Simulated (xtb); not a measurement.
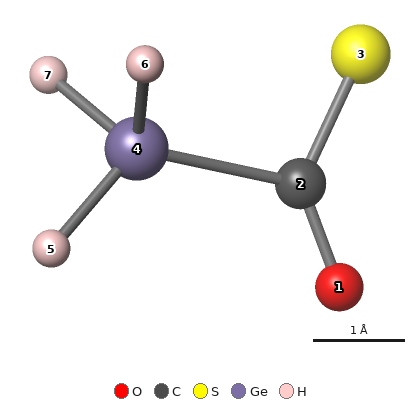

Fig. 1: The input geometry (ball-and-stick view, seen at a tilt; atoms are numbered from 1 in the order of the input). Sticks mark near contacts.

# Run report: CH3GeOS (charge −1), energy and gradient calculation

CH3GeOS, charge −1, multiplicity 3, computed with GFN2-xTB (xtb 6.7.1).

The geometry is that of the parent species in another charge or spin state. The geometry comes from this level: GFN2-xTB.

The input (in.coord):
```
$coord angs
    -0.5802500    -2.1570100     0.1694800  O
     0.1325600    -1.2185100     0.4673800  C
     1.4226300    -1.1360000     1.5152600  S
    -0.1991200     0.6272000    -0.3625700  Ge
    -1.2630500     0.9029900    -1.4509000  H
    -0.5448000     1.7130700     0.6492200  H
     1.0320300     1.2682700    -0.9878700  H
$end
```

File .CHRG:
```
-1
```

File .UHF:
```
2
```

Run as:
```bash
xtb in.coord --grad --gfn2 --json > in.out 2> xtb.err
```

What the program printed:
```
* xtb version 6.7.1
   ID    Z sym.   atoms
    1    8 O      1
    2    6 C      2
    3   16 S      3
    4   32 Ge     4
    5    1 H      5-7

           -------------------------------------------------
          |                Calculation Setup                |
           -------------------------------------------------

          program call               : xtb in.coord --grad --gfn2 --json
          coordinate file            : in.coord
          omp threads                :                     1

           -------------------------------------------------
          |                 G F N 2 - x T B                 |
           -------------------------------------------------

      * Hamiltonian:
        H0-scaling (s, p, d)           1.850000    2.230000    2.230000
        zeta-weighting                 0.500000
      * Dispersion:
        s8                             2.700000
        a1                             0.520000
        a2                             5.000000
        s9                             5.000000
      * Repulsion:
        kExp                           1.500000    1.000000
        rExp                           1.000000
      * Coulomb:
        alpha                          2.000000
        third order                    shell-resolved
        anisotropic                    true
        a3                             3.000000
        a5                             4.000000
        cn-shift                       1.200000
        cn-exp                         4.000000
        max-rad                        5.000000

          ...................................................
          :                      SETUP                      :
          :.................................................:
          :  # basis functions                  31          :
          :  # atomic orbitals                  29          :
          :  # shells                           13          :
          :  # electrons                        24          :
          :  max. iterations                   250          :
          :  Hamiltonian                  GFN2-xTB          :
          :  restarted?                      false          :
          :  GBSA solvation                  false          :
          :  PC potential                    false          :
          :  electronic temp.          300.0000000     K    :
          :  accuracy                    1.0000000          :
          :  -> integral cutoff          0.2500000E+02      :
          :  -> integral neglect         0.1000000E-07      :
          :  -> SCF convergence          0.1000000E-05 Eh   :
          :  -> wf. convergence          0.1000000E-03 e    :
          :  Broyden damping             0.4000000          :
          :  net charge                         -1          :
          :  unpaired electrons                  2          :
          ...................................................

 iter      E             dE          RMSdq      gap      omega  full diag
   1    -13.0321191 -0.130321E+02  0.569E+00    1.00       0.0  T
   2    -13.0507770 -0.186579E-01  0.488E+00    1.62       1.0  T
   3    -13.0882431 -0.374660E-01  0.223E+00    1.22       1.0  T
   4    -13.0889651 -0.722085E-03  0.124E+00    1.31       1.0  T
   5    -13.0907149 -0.174974E-02  0.641E-01    1.31       1.0  T
   6    -13.0910878 -0.372882E-03  0.440E-01    1.26       1.0  T
   7    -13.0917509 -0.663155E-03  0.181E-01    1.29       1.0  T
   8    -13.0916699  0.809775E-04  0.204E-01    1.29       1.0  T
   9    -13.0917852 -0.115232E-03  0.135E-02    1.30       2.8  T
  10    -13.0917854 -0.203201E-06  0.613E-03    1.30       6.2  T
  11    -13.0917854 -0.570343E-07  0.890E-04    1.30      42.5  T
  12    -13.0917854 -0.202466E-08  0.426E-04    1.30      88.6  T

   *** convergence criteria satisfied after 12 iterations ***

         #    Occupation            Energy/Eh            Energy/eV
      -------------------------------------------------------------
         1        2.0000           -0.5202002             -14.1554
       ...           ...                  ...                  ...
         7        2.0000           -0.3062840              -8.3344
         8        2.0000           -0.2871113              -7.8127
         9        2.0000           -0.2867705              -7.8034
        10        2.0000           -0.2073198              -5.6415
        11        1.9997           -0.1994578              -5.4275
        12        1.0003           -0.1842873              -5.0147
        13        1.0000           -0.0543363              -1.4786 (HOMO)
        14                         -0.0066969              -0.1822 (LUMO)
        15                          0.0380373               1.0350
        16                          0.0463003               1.2599
        17                          0.0807425               2.1971
        18                          0.1698146               4.6209
       ...                                ...                  ...
        29                          1.3393438              36.4454
      -------------------------------------------------------------
                  HL-Gap            0.0476394 Eh            1.2963 eV
             Fermi-level           -0.1111945 Eh           -3.0258 eV

 transition dipole moment (au) for excitation:          12          13
     X       Y       Z
   0.1644  -0.0505  -0.2103  total (au/Debye):    0.272   0.691
 dE (eV)             :    3.536
 oscillator strength :  0.90433E-02

 SCC (total)                   0 d,  0 h,  0 min,  0.005 sec
 SCC setup                      ...        0 min,  0.000 sec (  1.236%)
 Dispersion                     ...        0 min,  0.000 sec (  0.530%)
 classical contributions        ...        0 min,  0.000 sec (  0.220%)
 integral evaluation            ...        0 min,  0.001 sec ( 14.255%)
 iterations                     ...        0 min,  0.002 sec ( 42.621%)
 molecular gradient             ...        0 min,  0.001 sec ( 22.550%)
 printout                       ...        0 min,  0.001 sec ( 18.434%)

         :::::::::::::::::::::::::::::::::::::::::::::::::::::
         ::                     SUMMARY                     ::
         :::::::::::::::::::::::::::::::::::::::::::::::::::::
         :: total energy             -13.017322143783 Eh    ::
         :: gradient norm              0.097847485691 Eh/a0 ::
         :: HOMO-LUMO gap              1.296334209401 eV    ::
         ::.................................................::
         :: SCC energy               -13.091783532372 Eh    ::
         :: -> isotropic ES            0.130773141654 Eh    ::
         :: -> anisotropic ES         -0.005188332501 Eh    ::
         :: -> anisotropic XC          0.000529568630 Eh    ::
         :: -> dispersion             -0.005298469144 Eh    ::
         :: repulsion energy           0.074461388588 Eh    ::
         :: add. restraining           0.000000000000 Eh    ::
         :: total charge              -1.000000000000 e     ::
         :::::::::::::::::::::::::::::::::::::::::::::::::::::

           -------------------------------------------------
          |                Property Printout                |
           -------------------------------------------------

    * Orbital Energies and Occupations

         #    Occupation            Energy/Eh            Energy/eV
      -------------------------------------------------------------
         1        2.0000           -0.5202002             -14.1554
         2        2.0000           -0.5056065             -13.7583
         3        2.0000           -0.4610938             -12.5470
         4        2.0000           -0.3832258             -10.4281
         5        2.0000           -0.3271389              -8.9019
         6        2.0000           -0.3214810              -8.7479
         7        2.0000           -0.3062840              -8.3344
         8        2.0000           -0.2871113              -7.8127
         9        2.0000           -0.2867705              -7.8034
        10        2.0000           -0.2073198              -5.6415
        11        1.9997           -0.1994578              -5.4275
        12        1.0003           -0.1842873              -5.0147
        13        1.0000           -0.0543363              -1.4786 (HOMO)
        14                         -0.0066969              -0.1822 (LUMO)
        15                          0.0380373               1.0350
        16                          0.0463003               1.2599
        17                          0.0807425               2.1971
        18                          0.1698146               4.6209
        19                          0.1810421               4.9264
        20                          0.1814917               4.9386
        21                          0.1880908               5.1182
        22                          0.2079211               5.6578
        23                          0.2262464               6.1565
        24                          0.2645257               7.1981
       ...                                ...                  ...
        29                          1.3393438              36.4454
      -------------------------------------------------------------
                  HL-Gap            0.0476394 Eh            1.2963 eV
             Fermi-level           -0.1111945 Eh           -3.0258 eV

     #   Z          covCN         q      C6AA      α(0)
     1   8 O        0.877    -0.500    23.770     6.537
     2   6 C        2.698     0.184    24.051     8.027
     3  16 S        1.167    -0.515   162.331    21.542
     4  32 Ge       3.832     0.136   168.885    23.322
     5   1 H        0.925    -0.101     5.582     3.695
     6   1 H        0.932    -0.103     5.670     3.723
     7   1 H        0.932    -0.101     5.605     3.702

 Mol. C6AA /au·bohr⁶  :       1801.580334
 Mol. C8AA /au·bohr⁸  :      81732.462525
 Mol. α(0) /au        :         70.547978

Wiberg/Mayer (AO) data.
largest (>0.10) Wiberg bond orders for each atom

 ---------------------------------------------------------------------------
     #   Z sym  total        # sym  WBO       # sym  WBO       # sym  WBO
 ---------------------------------------------------------------------------
     1   8 O    1.994 --     2 C    1.568     3 S    0.273     4 Ge   0.127
     2   6 C    3.686 --     1 O    1.568     3 S    1.245     4 Ge   0.757
     3  16 S    1.828 --     2 C    1.245     1 O    0.273     4 Ge   0.239
     4  32 Ge   3.630 --     5 H    0.838     7 H    0.837     6 H    0.833
                             2 C    0.757     3 S    0.239     1 O    0.127
     5   1 H    0.988 --     4 Ge   0.838
     6   1 H    0.988 --     4 Ge   0.833
     7   1 H    0.988 --     4 Ge   0.837
 ---------------------------------------------------------------------------

Topologies differ in total number of bonds
Writing topology from bond orders to xtbtopo.mol

molecular dipole:
                 x           y           z       tot (Debye)
 q only:       -0.692       2.131      -1.226
   full:       -0.974       2.095      -1.438       6.915
molecular quadrupole (traceless):
                xx          xy          yy          xz          yz          zz
 q only:        3.040       1.274      -6.123      -5.805       5.770       3.084
  q+dip:        2.382       1.415      -5.599      -8.563       6.520       3.217
   full:        2.328       1.311      -5.473      -7.938       6.109       3.145

           -------------------------------------------------
          | TOTAL ENERGY              -13.017322143783 Eh   |
          | GRADIENT NORM               0.097847485691 Eh/α |
          | HOMO-LUMO GAP               1.296334209401 eV   |
           -------------------------------------------------

------------------------------------------------------------------------
------------------------------------------------------------------------
 total:
 *  cpu-time:     0 d,  0 h,  0 min,  0.012 sec
 * ratio c/w:     1.000 speedup
 SCF:
 *  cpu-time:     0 d,  0 h,  0 min,  0.005 sec
 * ratio c/w:     1.000 speedup
```

Standard error:
```
normal termination of xtb
```

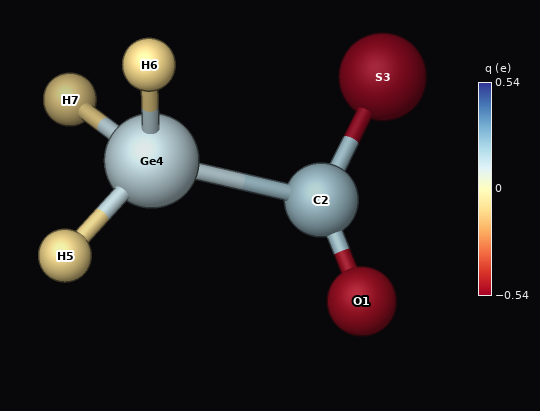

Fig. 2: Mulliken charges, as the colour of each atom (ball-and-stick view, seen at a tilt; atoms are numbered from 1 in the order of the input). By element: O −0.50, C +0.18, S −0.51, Ge +0.14 and H −0.10 e.

Results in brief:

| quantity | value |
| --- | --- |
| outcome | converged |
| electrons treated | 24 |
| total energy | −13.017322 hartree |
| dispersion energy | −0.005298 hartree |
| basis functions | 31 |
| largest force | 3.911 eV/Å |
| hardware | 1 thread of Intel Xeon (Sapphire Rapids), 64 GiB of memory available, shared host |
| peak memory | 0.07 GiB |
